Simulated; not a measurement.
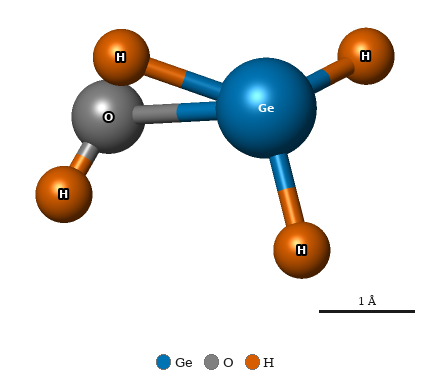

**Figure 1.** The structure as given in the input (ball-and-stick view, seen at a tilt). Sticks mark near contacts. Bond lengths as drawn: Ge–H 1.55 to 1.62 Å, Ge–O 2.04 Å and H–O 0.97 Å.

**Molecular dynamics, with input and output: GeH₄O (part 1 of 4)**

The run: molecular dynamics of GeH₄O. Method and program: RKS r2SCAN/def2-SVP.

It belongs to a series of runs on one base structure; here: dynamics from the highest image of the converged band.

Input
```yaml
crystal:
  periodic: [false, false, false]
  atoms:
    - { symbol: Ge, position_ang: [0.17972, 0.018942, -0.343182] }
    - { symbol: O, position_ang: [0.701882, 0.224349, 1.616525] }
    - { symbol: H, position_ang: [0.657658, -0.66011, 2.017711] }
    - { symbol: H, position_ang: [1.551621, 0.003034, 0.513239] }
    - { symbol: H, position_ang: [-0.6795, 1.287126, -0.560691] }
    - { symbol: H, position_ang: [-0.838179, -1.154741, -0.317201] }
basis:
  gaussian: { orbitals: def2-SVP }
hamiltonian:
  xc: r2scan
md:
  timestep: 0.5
  n_steps: 200
  ensemble: nve
  temperature: 100.0
  initial_velocities: maxwell_boltzmann
  seed: 4179
```

Hardware: 1 thread of Arm Neoverse V1, 24 GiB of memory available, shared host.

Run as:
```bash
dft run input.yaml --threads 1 --pin off --max-ram 2048MiB --backend cpu --events-out ev --progress --plain --runs-dir out
```

The program's output
```
Engine: dft, aarch64-unknown-linux-gnu
Functional definition: r2SCAN
  parameter k0 = 0.174
  parameter k1 = 0.065
  parameter a1 = 4.9479
  exchange = r2scan_x(k0 = k0, k1 = k1, a1 = a1)
  correlation = r2scan_c
726 factors; their error is unknown
mean field evaluation 1: about -58612.8452 eV, gradient 5.4e1 eV
mean field evaluation 2: about -58553.9712 eV, gradient 1.6e2 eV
mean field evaluation 4: about -58617.8031 eV, gradient 1.1e1 eV
mean field evaluation 8: about -58618.1774 eV, gradient 1.8e-1 eV
mean field evaluation 16: about -58618.1360 eV, gradient 3.3e-5 eV
mean field -58618.13602765 eV, -2154.1767662164 hartree, gradient 3.3e-5 eV, S^2 0.000000; 0 other end points of the search recorded, 0 dependent functions left out
the calculation of the forces begins
reference -58618.13603583 eV, -2154.1767665171 hartree; 22, 22 occupied and 44, 44 virtual orbitals, 726 factors
md step     0: t =     0.00 fs  T =   100.0 K  F+E_penalty+E_count = -58618.13602765 eV  E_kin = 0.051704 eV  conserved = -58618.08432365 eV  (26 SCF iters)
these checks for a lower state are left out or cut short: starts, cluster_reference, orbital_swaps, neighbouring_geometries, increment
726 factors; their error is unknown
mean field -58618.13452818 eV, -2154.1767111120 hartree, gradient 1.6e-5 eV, S^2 0.000000; 0 other end points of the search recorded, 0 dependent functions left out
the calculation of the forces begins
reference -58618.13453636 eV, -2154.1767114126 hartree; 22, 22 occupied and 44, 44 virtual orbitals, 726 factors
md step     1: t =     0.50 fs  T =    97.2 K  F+E_penalty+E_count = -58618.13452818 eV  E_kin = 0.050234 eV  conserved = -58618.08429423 eV  (29 SCF iters)
[... from here on the SCF iterations and repeated set-up lines of each step are left out, up to the last step ...]
md step     2: t =     1.00 fs  T =    89.6 K  F+E_penalty+E_count = -58618.13057273 eV  E_kin = 0.046346 eV  conserved = -58618.08422626 eV  (29 SCF iters)
md step     3: t =     1.50 fs  T =    79.4 K  F+E_penalty+E_count = -58618.12520212 eV  E_kin = 0.041056 eV  conserved = -58618.08414584 eV  (29 SCF iters)
md step     4: t =     2.00 fs  T =    68.8 K  F+E_penalty+E_count = -58618.11965226 eV  E_kin = 0.035568 eV  conserved = -58618.08408404 eV  (29 SCF iters)
md step     5: t =     2.50 fs  T =    59.6 K  F+E_penalty+E_count = -58618.11488131 eV  E_kin = 0.030822 eV  conserved = -58618.08405976 eV  (29 SCF iters)
md step     6: t =     3.00 fs  T =    52.6 K  F+E_penalty+E_count = -58618.11128019 eV  E_kin = 0.027210 eV  conserved = -58618.08407003 eV  (29 SCF iters)
md step     7: t =     3.50 fs  T =    47.6 K  F+E_penalty+E_count = -58618.10871230 eV  E_kin = 0.024618 eV  conserved = -58618.08409438 eV  (29 SCF iters)
md step     8: t =     4.00 fs  T =    43.9 K  F+E_penalty+E_count = -58618.10681950 eV  E_kin = 0.022710 eV  conserved = -58618.08410955 eV  (29 SCF iters)
md step     9: t =     4.50 fs  T =    41.1 K  F+E_penalty+E_count = -58618.10537553 eV  E_kin = 0.021272 eV  conserved = -58618.08410336 eV  (29 SCF iters)
md step    10: t =     5.00 fs  T =    39.4 K  F+E_penalty+E_count = -58618.10447654 eV  E_kin = 0.020397 eV  conserved = -58618.08407940 eV  (29 SCF iters)
md step    11: t =     5.50 fs  T =    39.5 K  F+E_penalty+E_count = -58618.10449184 eV  E_kin = 0.020439 eV  conserved = -58618.08405235 eV  (29 SCF iters)
md step    12: t =     6.00 fs  T =    42.2 K  F+E_penalty+E_count = -58618.10583977 eV  E_kin = 0.021801 eV  conserved = -58618.08403926 eV  (29 SCF iters)
md step    13: t =     6.50 fs  T =    47.7 K  F+E_penalty+E_count = -58618.10872284 eV  E_kin = 0.024671 eV  conserved = -58618.08405158 eV  (29 SCF iters)
md step    14: t =     7.00 fs  T =    55.8 K  F+E_penalty+E_count = -58618.11294812 eV  E_kin = 0.028858 eV  conserved = -58618.08409037 eV  (29 SCF iters)
md step    15: t =     7.50 fs  T =    65.3 K  F+E_penalty+E_count = -58618.11791147 eV  E_kin = 0.033766 eV  conserved = -58618.08414505 eV  (29 SCF iters)
md step    16: t =     8.00 fs  T =    74.6 K  F+E_penalty+E_count = -58618.12276659 eV  E_kin = 0.038571 eV  conserved = -58618.08419543 eV  (29 SCF iters)
md step    17: t =     8.50 fs  T =    82.2 K  F+E_penalty+E_count = -58618.12674387 eV  E_kin = 0.042526 eV  conserved = -58618.08421794 eV  (29 SCF iters)
md step    18: t =     9.00 fs  T =    87.7 K  F+E_penalty+E_count = -58618.12952282 eV  E_kin = 0.045329 eV  conserved = -58618.08419349 eV  (27 SCF iters)
md step    19: t =     9.50 fs  T =    91.7 K  F+E_penalty+E_count = -58618.13152059 eV  E_kin = 0.047403 eV  conserved = -58618.08411798 eV  (29 SCF iters)
md step    20: t =    10.00 fs  T =    96.6 K  F+E_penalty+E_count = -58618.13394780 eV  E_kin = 0.049941 eV  conserved = -58618.08400681 eV  (29 SCF iters)
md step    21: t =    10.50 fs  T =   105.7 K  F+E_penalty+E_count = -58618.13856394 eV  E_kin = 0.054674 eV  conserved = -58618.08389009 eV  (29 SCF iters)
md step    22: t =    11.00 fs  T =   122.7 K  F+E_penalty+E_count = -58618.14721466 eV  E_kin = 0.063417 eV  conserved = -58618.08379722 eV  (28 SCF iters)
md step    23: t =    11.50 fs  T =   150.2 K  F+E_penalty+E_count = -58618.16138091 eV  E_kin = 0.077639 eV  conserved = -58618.08374158 eV  (28 SCF iters)
md step    24: t =    12.00 fs  T =   190.1 K  F+E_penalty+E_count = -58618.18197911 eV  E_kin = 0.098265 eV  conserved = -58618.08371386 eV  (28 SCF iters)
md step    25: t =    12.50 fs  T =   243.3 K  F+E_penalty+E_count = -58618.20950083 eV  E_kin = 0.125807 eV  conserved = -58618.08369377 eV  (28 SCF iters)
md step    26: t =    13.00 fs  T =   310.8 K  F+E_penalty+E_count = -58618.24434146 eV  E_kin = 0.160675 eV  conserved = -58618.08366603 eV  (28 SCF iters)
md step    27: t =    13.50 fs  T =   393.4 K  F+E_penalty+E_count = -58618.28705048 eV  E_kin = 0.203411 eV  conserved = -58618.08363939 eV  (28 SCF iters)
md step    28: t =    14.00 fs  T =   492.4 K  F+E_penalty+E_count = -58618.33824142 eV  E_kin = 0.254586 eV  conserved = -58618.08365530 eV  (29 SCF iters)
md step    29: t =    14.50 fs  T =   607.8 K  F+E_penalty+E_count = -58618.39802317 eV  E_kin = 0.314232 eV  conserved = -58618.08379139 eV  (29 SCF iters)
md step    30: t =    15.00 fs  T =   736.4 K  F+E_penalty+E_count = -58618.46491312 eV  E_kin = 0.380752 eV  conserved = -58618.08416093 eV  (28 SCF iters)
md step    31: t =    15.50 fs  T =   869.2 K  F+E_penalty+E_count = -58618.53430866 eV  E_kin = 0.449430 eV  conserved = -58618.08487902 eV  (28 SCF iters)
md step    32: t =    16.00 fs  T =   988.6 K  F+E_penalty+E_count = -58618.59709724 eV  E_kin = 0.511151 eV  conserved = -58618.08594641 eV  (28 SCF iters)
md step    33: t =    16.50 fs  T =  1069.7 K  F+E_penalty+E_count = -58618.64013353 eV  E_kin = 0.553102 eV  conserved = -58618.08703123 eV  (28 SCF iters)
md step    34: t =    17.00 fs  T =  1091.5 K  F+E_penalty+E_count = -58618.65161236 eV  E_kin = 0.564327 eV  conserved = -58618.08728529 eV  (28 SCF iters)
md step    35: t =    17.50 fs  T =  1058.6 K  F+E_penalty+E_count = -58618.63310790 eV  E_kin = 0.547324 eV  conserved = -58618.08578413 eV  (27 SCF iters)
md step    36: t =    18.00 fs  T =  1021.0 K  F+E_penalty+E_count = -58618.61086689 eV  E_kin = 0.527885 eV  conserved = -58618.08298177 eV  (27 SCF iters)
md step    37: t =    18.50 fs  T =  1054.7 K  F+E_penalty+E_count = -58618.62673372 eV  E_kin = 0.545300 eV  conserved = -58618.08143401 eV  (26 SCF iters)
md step    38: t =    19.00 fs  T =  1197.6 K  F+E_penalty+E_count = -58618.70230091 eV  E_kin = 0.619188 eV  conserved = -58618.08311266 eV  (27 SCF iters)
md step    39: t =    19.50 fs  T =  1405.5 K  F+E_penalty+E_count = -58618.81321274 eV  E_kin = 0.726691 eV  conserved = -58618.08652176 eV  (25 SCF iters)
md step    40: t =    20.00 fs  T =  1587.7 K  F+E_penalty+E_count = -58618.90967881 eV  E_kin = 0.820891 eV  conserved = -58618.08878811 eV  (25 SCF iters)
md step    41: t =    20.50 fs  T =  1678.2 K  F+E_penalty+E_count = -58618.95663234 eV  E_kin = 0.867721 eV  conserved = -58618.08891093 eV  (25 SCF iters)
md step    42: t =    21.00 fs  T =  1667.8 K  F+E_penalty+E_count = -58618.94996284 eV  E_kin = 0.862304 eV  conserved = -58618.08765916 eV  (25 SCF iters)
md step    43: t =    21.50 fs  T =  1588.1 K  F+E_penalty+E_count = -58618.90716194 eV  E_kin = 0.821117 eV  conserved = -58618.08604499 eV  (25 SCF iters)
md step    44: t =    22.00 fs  T =  1485.3 K  F+E_penalty+E_count = -58618.85260137 eV  E_kin = 0.767963 eV  conserved = -58618.08463879 eV  (25 SCF iters)
md step    45: t =    22.50 fs  T =  1401.7 K  F+E_penalty+E_count = -58618.80837257 eV  E_kin = 0.724741 eV  conserved = -58618.08363126 eV  (25 SCF iters)
md step    46: t =    23.00 fs  T =  1368.7 K  F+E_penalty+E_count = -58618.79072995 eV  E_kin = 0.707679 eV  conserved = -58618.08305104 eV  (25 SCF iters)
md step    47: t =    23.50 fs  T =  1404.7 K  F+E_penalty+E_count = -58618.80919332 eV  E_kin = 0.726286 eV  conserved = -58618.08290699 eV  (27 SCF iters)
md step    48: t =    24.00 fs  T =  1514.3 K  F+E_penalty+E_count = -58618.86617218 eV  E_kin = 0.782928 eV  conserved = -58618.08324429 eV  (27 SCF iters)
md step    49: t =    24.50 fs  T =  1686.6 K  F+E_penalty+E_count = -58618.95620015 eV  E_kin = 0.872051 eV  conserved = -58618.08414890 eV  (27 SCF iters)
md step    50: t =    25.00 fs  T =  1893.6 K  F+E_penalty+E_count = -58619.06474736 eV  E_kin = 0.979057 eV  conserved = -58618.08569060 eV  (27 SCF iters)
md step    51: t =    25.50 fs  T =  2088.5 K  F+E_penalty+E_count = -58619.16759337 eV  E_kin = 1.079846 eV  conserved = -58618.08774766 eV  (27 SCF iters)
md step    52: t =    26.00 fs  T =  2212.4 K  F+E_penalty+E_count = -58619.23354265 eV  E_kin = 1.143881 eV  conserved = -58618.08966156 eV  (27 SCF iters)
md step    53: t =    26.50 fs  T =  2215.3 K  F+E_penalty+E_count = -58619.23536910 eV  E_kin = 1.145401 eV  conserved = -58618.08996791 eV  (26 SCF iters)
md step    54: t =    27.00 fs  T =  2097.0 K  F+E_penalty+E_count = -58619.17144814 eV  E_kin = 1.084239 eV  conserved = -58618.08720957 eV  (24 SCF iters)
md step    55: t =    27.50 fs  T =  1937.3 K  F+E_penalty+E_count = -58619.08418595 eV  E_kin = 1.001683 eV  conserved = -58618.08250311 eV  (25 SCF iters)
md step    56: t =    28.00 fs  T =  1857.3 K  F+E_penalty+E_count = -58619.04064694 eV  E_kin = 0.960300 eV  conserved = -58618.08034709 eV  (24 SCF iters)
md step    57: t =    28.50 fs  T =  1909.9 K  F+E_penalty+E_count = -58619.07065655 eV  E_kin = 0.987495 eV  conserved = -58618.08316105 eV  (27 SCF iters)
md step    58: t =    29.00 fs  T =  2026.0 K  F+E_penalty+E_count = -58619.13506999 eV  E_kin = 1.047542 eV  conserved = -58618.08752799 eV  (26 SCF iters)
md step    59: t =    29.50 fs  T =  2091.2 K  F+E_penalty+E_count = -58619.17068603 eV  E_kin = 1.081209 eV  conserved = -58618.08947673 eV  (26 SCF iters)
md step    60: t =    30.00 fs  T =  2045.3 K  F+E_penalty+E_count = -58619.14617456 eV  E_kin = 1.057489 eV  conserved = -58618.08868506 eV  (26 SCF iters)
md step    61: t =    30.50 fs  T =  1902.8 K  F+E_penalty+E_count = -58619.07054635 eV  E_kin = 0.983814 eV  conserved = -58618.08673257 eV  (27 SCF iters)
md step    62: t =    31.00 fs  T =  1716.2 K  F+E_penalty+E_count = -58618.97220490 eV  E_kin = 0.887351 eV  conserved = -58618.08485341 eV  (27 SCF iters)
md step    63: t =    31.50 fs  T =  1540.8 K  F+E_penalty+E_count = -58618.88018716 eV  E_kin = 0.796678 eV  conserved = -58618.08350901 eV  (27 SCF iters)
md step    64: t =    32.00 fs  T =  1418.3 K  F+E_penalty+E_count = -58618.81607483 eV  E_kin = 0.733327 eV  conserved = -58618.08274756 eV  (27 SCF iters)
md step    65: t =    32.50 fs  T =  1373.0 K  F+E_penalty+E_count = -58618.79240534 eV  E_kin = 0.709880 eV  conserved = -58618.08252582 eV  (27 SCF iters)
md step    66: t =    33.00 fs  T =  1412.0 K  F+E_penalty+E_count = -58618.81289626 eV  E_kin = 0.730046 eV  conserved = -58618.08285032 eV  (27 SCF iters)
md step    67: t =    33.50 fs  T =  1524.9 K  F+E_penalty+E_count = -58618.87223525 eV  E_kin = 0.788435 eV  conserved = -58618.08380042 eV  (27 SCF iters)
md step    68: t =    34.00 fs  T =  1681.9 K  F+E_penalty+E_count = -58618.95506732 eV  E_kin = 0.869609 eV  conserved = -58618.08545869 eV  (27 SCF iters)
md step    69: t =    34.50 fs  T =  1832.9 K  F+E_penalty+E_count = -58619.03536310 eV  E_kin = 0.947671 eV  conserved = -58618.08769254 eV  (27 SCF iters)
md step    70: t =    35.00 fs  T =  1914.3 K  F+E_penalty+E_count = -58619.07954916 eV  E_kin = 0.989787 eV  conserved = -58618.08976170 eV  (25 SCF iters)
md step    71: t =    35.50 fs  T =  1874.1 K  F+E_penalty+E_count = -58619.05900230 eV  E_kin = 0.968967 eV  conserved = -58618.09003520 eV  (25 SCF iters)
md step    72: t =    36.00 fs  T =  1716.1 K  F+E_penalty+E_count = -58618.97425517 eV  E_kin = 0.887279 eV  conserved = -58618.08697609 eV  (25 SCF iters)
md step    73: t =    36.50 fs  T =  1532.0 K  F+E_penalty+E_count = -58618.87411396 eV  E_kin = 0.792105 eV  conserved = -58618.08200896 eV  (27 SCF iters)
md step    74: t =    37.00 fs  T =  1452.7 K  F+E_penalty+E_count = -58618.83115717 eV  E_kin = 0.751110 eV  conserved = -58618.08004715 eV  (26 SCF iters)
md step    75: t =    37.50 fs  T =  1528.3 K  F+E_penalty+E_count = -58618.87344609 eV  E_kin = 0.790190 eV  conserved = -58618.08325567 eV  (25 SCF iters)
md step    76: t =    38.00 fs  T =  1678.4 K  F+E_penalty+E_count = -58618.95553444 eV  E_kin = 0.867816 eV  conserved = -58618.08771849 eV  (25 SCF iters)
md step    77: t =    38.50 fs  T =  1781.3 K  F+E_penalty+E_count = -58619.01054122 eV  E_kin = 0.920996 eV  conserved = -58618.08954480 eV  (25 SCF iters)
md step    78: t =    39.00 fs  T =  1775.2 K  F+E_penalty+E_count = -58619.00656696 eV  E_kin = 0.917873 eV  conserved = -58618.08869352 eV  (25 SCF iters)
md step    79: t =    39.50 fs  T =  1673.4 K  F+E_penalty+E_count = -58618.95199927 eV  E_kin = 0.865206 eV  conserved = -58618.08679361 eV  (27 SCF iters)
md step    80: t =    40.00 fs  T =  1525.4 K  F+E_penalty+E_count = -58618.87366935 eV  E_kin = 0.788678 eV  conserved = -58618.08499093 eV  (25 SCF iters)
md step    81: t =    40.50 fs  T =  1383.6 K  F+E_penalty+E_count = -58618.79904959 eV  E_kin = 0.715363 eV  conserved = -58618.08368632 eV  (25 SCF iters)
md step    82: t =    41.00 fs  T =  1288.1 K  F+E_penalty+E_count = -58618.74890908 eV  E_kin = 0.665986 eV  conserved = -58618.08292282 eV  (25 SCF iters)
md step    83: t =    41.50 fs  T =  1263.1 K  F+E_penalty+E_count = -58618.73572819 eV  E_kin = 0.653050 eV  conserved = -58618.08267844 eV  (27 SCF iters)
md step    84: t =    42.00 fs  T =  1316.3 K  F+E_penalty+E_count = -58618.76356529 eV  E_kin = 0.680588 eV  conserved = -58618.08297734 eV  (25 SCF iters)
md step    85: t =    42.50 fs  T =  1438.3 K  F+E_penalty+E_count = -58618.82755363 eV  E_kin = 0.743654 eV  conserved = -58618.08389975 eV  (25 SCF iters)
md step    86: t =    43.00 fs  T =  1600.2 K  F+E_penalty+E_count = -58618.91286641 eV  E_kin = 0.827359 eV  conserved = -58618.08550714 eV  (25 SCF iters)
md step    87: t =    43.50 fs  T =  1753.7 K  F+E_penalty+E_count = -58618.99437461 eV  E_kin = 0.906737 eV  conserved = -58618.08763725 eV  (25 SCF iters)
md step    88: t =    44.00 fs  T =  1838.6 K  F+E_penalty+E_count = -58619.04019061 eV  E_kin = 0.950649 eV  conserved = -58618.08954131 eV  (25 SCF iters)
md step    89: t =    44.50 fs  T =  1807.3 K  F+E_penalty+E_count = -58619.02413127 eV  E_kin = 0.934455 eV  conserved = -58618.08967635 eV  (25 SCF iters)
md step    90: t =    45.00 fs  T =  1666.6 K  F+E_penalty+E_count = -58618.94841439 eV  E_kin = 0.861702 eV  conserved = -58618.08671220 eV  (25 SCF iters)
md step    91: t =    45.50 fs  T =  1504.2 K  F+E_penalty+E_count = -58618.85987290 eV  E_kin = 0.777737 eV  conserved = -58618.08213596 eV  (25 SCF iters)
md step    92: t =    46.00 fs  T =  1440.0 K  F+E_penalty+E_count = -58618.82501683 eV  E_kin = 0.744532 eV  conserved = -58618.08048466 eV  (27 SCF iters)
md step    93: t =    46.50 fs  T =  1515.4 K  F+E_penalty+E_count = -58618.86712549 eV  E_kin = 0.783530 eV  conserved = -58618.08359560 eV  (27 SCF iters)
md step    94: t =    47.00 fs  T =  1651.8 K  F+E_penalty+E_count = -58618.94184259 eV  E_kin = 0.854043 eV  conserved = -58618.08779995 eV  (26 SCF iters)
md step    95: t =    47.50 fs  T =  1734.4 K  F+E_penalty+E_count = -58618.98625562 eV  E_kin = 0.896738 eV  conserved = -58618.08951791 eV  (26 SCF iters)
md step    96: t =    48.00 fs  T =  1706.0 K  F+E_penalty+E_count = -58618.97076881 eV  E_kin = 0.882065 eV  conserved = -58618.08870343 eV  (26 SCF iters)
md step    97: t =    48.50 fs  T =  1580.2 K  F+E_penalty+E_count = -58618.90391093 eV  E_kin = 0.817042 eV  conserved = -58618.08686893 eV  (24 SCF iters)
md step    98: t =    49.00 fs  T =  1405.8 K  F+E_penalty+E_count = -58618.81195717 eV  E_kin = 0.726855 eV  conserved = -58618.08510198 eV  (24 SCF iters)
md step    99: t =    49.50 fs  T =  1234.5 K  F+E_penalty+E_count = -58618.72207476 eV  E_kin = 0.638280 eV  conserved = -58618.08379502 eV  (24 SCF iters)
md step   100: t =    50.00 fs  T =  1106.7 K  F+E_penalty+E_count = -58618.65520544 eV  E_kin = 0.572206 eV  conserved = -58618.08299909 eV  (25 SCF iters)
md step   101: t =    50.50 fs  T =  1047.8 K  F+E_penalty+E_count = -58618.62443722 eV  E_kin = 0.541743 eV  conserved = -58618.08269429 eV  (27 SCF iters)
md step   102: t =    51.00 fs  T =  1067.6 K  F+E_penalty+E_count = -58618.63486870 eV  E_kin = 0.551971 eV  conserved = -58618.08289791 eV  (25 SCF iters)
md step   103: t =    51.50 fs  T =  1159.6 K  F+E_penalty+E_count = -58618.68321713 eV  E_kin = 0.599540 eV  conserved = -58618.08367686 eV  (25 SCF iters)
md step   104: t =    52.00 fs  T =  1299.4 K  F+E_penalty+E_count = -58618.75692666 eV  E_kin = 0.671831 eV  conserved = -58618.08509522 eV  (25 SCF iters)
md step   105: t =    52.50 fs  T =  1444.0 K  F+E_penalty+E_count = -58618.83365645 eV  E_kin = 0.746597 eV  conserved = -58618.08705946 eV  (27 SCF iters)
md step   106: t =    53.00 fs  T =  1536.8 K  F+E_penalty+E_count = -58618.88360435 eV  E_kin = 0.794587 eV  conserved = -58618.08901692 eV  (27 SCF iters)
md step   107: t =    53.50 fs  T =  1526.4 K  F+E_penalty+E_count = -58618.87893216 eV  E_kin = 0.789228 eV  conserved = -58618.08970452 eV  (27 SCF iters)
```

Time and hardware: the r2SCAN/def2-SVP dynamics run behind this (6 atoms in its input) needed 8.3 min of wall time on one thread of Arm Neoverse V1. The machine was shared with other jobs. The program was a development build.
